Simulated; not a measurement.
C3H9ClSi

Input file:

```
crystal:
  periodic: [false, false, false]
  atoms:
    - { symbol: Si, position_ang: [0.134132, 0.43763, 0.969572] }
    - { symbol: C, position_ang: [-0.228431, -0.465778, -0.638119] }
    - { symbol: C, position_ang: [-1.272836, -1.583791, -0.619174] }
    - { symbol: C, position_ang: [1.555815, 1.501843, 0.332379] }
    - { symbol: H, position_ang: [1.452164, 1.245077, -0.718887] }
    - { symbol: H, position_ang: [0.377396, -0.423964, 2.174844] }
    - { symbol: Cl, position_ang: [-1.584107, 1.697587, 1.493522] }
    - { symbol: H, position_ang: [0.743863, -0.857154, -0.975342] }
    - { symbol: H, position_ang: [-0.513112, 0.314409, -1.358916] }
    - { symbol: H, position_ang: [-2.246062, -1.218992, -0.273179] }
    - { symbol: H, position_ang: [-0.971044, -2.402959, 0.044223] }
    - { symbol: H, position_ang: [-1.417318, -2.008916, -1.618881] }
    - { symbol: H, position_ang: [2.538338, 1.189898, 0.698564] }
    - { symbol: H, position_ang: [1.431203, 2.575108, 0.489296] }
magnetization:
  spin_polarized: true
basis:
  gaussian: { orbitals: "6-31G" }
hamiltonian:
  xc: pbe0
  dispersion: d4
relax:
  f_tol: 0.03
  max_steps: 50
output:
  orbitals: {}
```

Launched as:

```sh
dft run input.yaml --threads 2 --pin off --max-ram 3072MiB --backend cpu --events-out ev --progress --plain --runs-dir out
```

The fields are those of the run's last geometry, not of the input's.

All numbers below come from UKS PBE0-D4/6-31G.

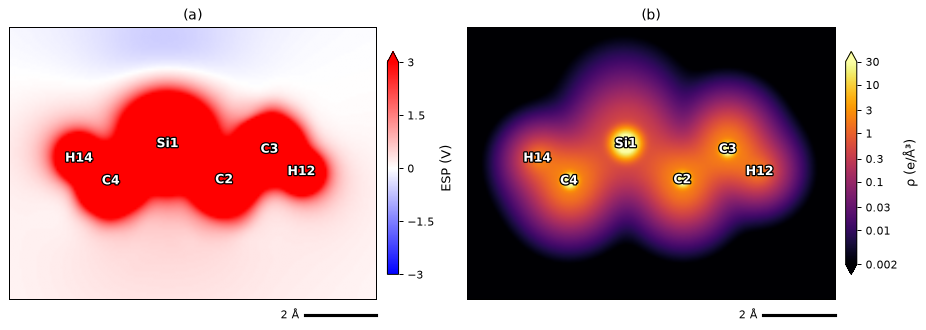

Figure 1. (a) electrostatic potential; (b) total electron density on the plane of atoms Si1, C4 and H14.

Q: Read the bonding off the picture.

A: The plane passes through Si, C and H nuclei.
C–C (1.53 Å): the density is about 1.5 e/Å³ at the midpoint.
C–Si (1.89 Å): ρ at the midpoint is about 0.83 e/Å³.
C–H (1.09 Å): the density is about 1.8 e/Å³ at the midpoint.
In this plane, outside the dense part of the molecule, the potential is most negative (−0.6 V) near Cl7, which lies off the plane.

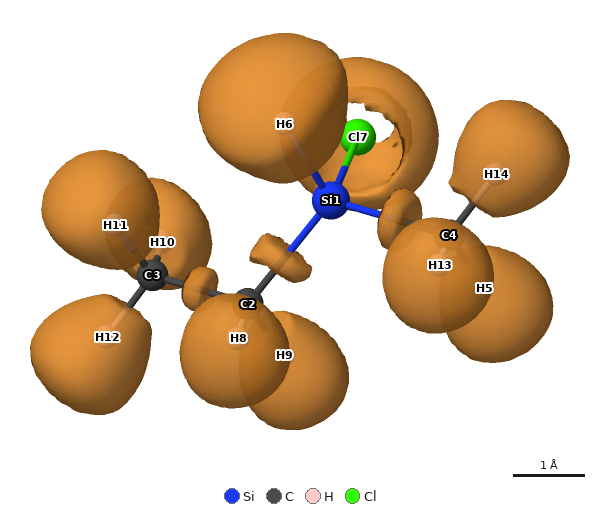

Figure 2. Isosurface of the ELF at 0.85 (orange), seen at a tilt. Core shells and regions of very low density are left out.

Q: Identify the bonds, lone pairs and shells in this picture.

A: At this value the surface marks out one region between bonded C–C atoms (shared pairs), two regions between bonded C–Si atoms (shared pairs), nine regions around hydrogen nuclei and one region wrapped around Cl (its lone pairs, merged into a ring or cap). Along the contacts the grid gives the following. C–C (1.53 Å): the ELF peaks at about 0.95 between the atoms; localised, covalent bonding. C–Si (1.89 Å): the ELF peaks at about 0.95 between the atoms (a covalent bond).

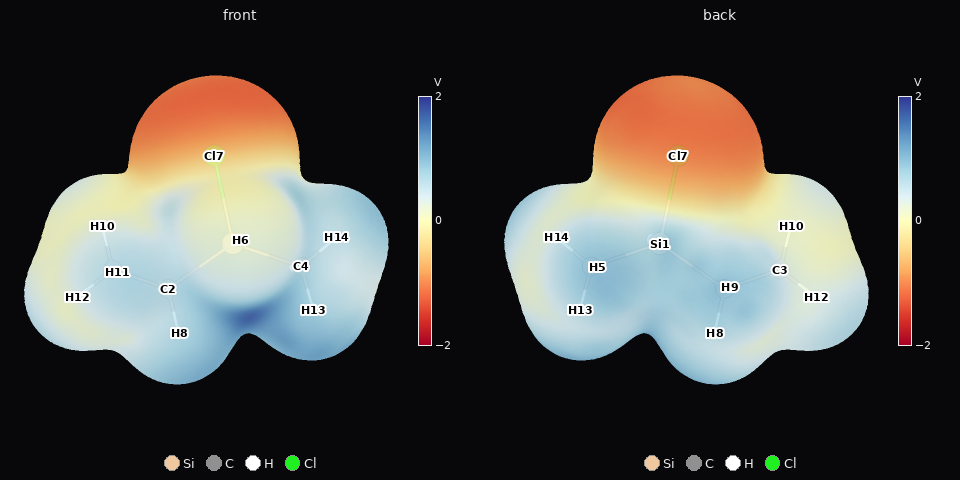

Figure 3. The molecular electrostatic potential painted on the density surface at 0.002 e/bohr³, seen from the front and from behind; red is negative and blue positive.

Q: Describe the electrostatic potential map.

A: The most negative region (about −1.2 V) lies over Cl7, the most positive (about +1.5 V) over Si1.

Timing: the PBE0-D4/6-31G relaxation behind this (14 atoms in its input) took 30 s of wall time on 2 threads of Intel Xeon 6975P-C (Granite Rapids), with a peak memory of 0.28 GiB. The host was shared, so the time is rough. The program was a development build.
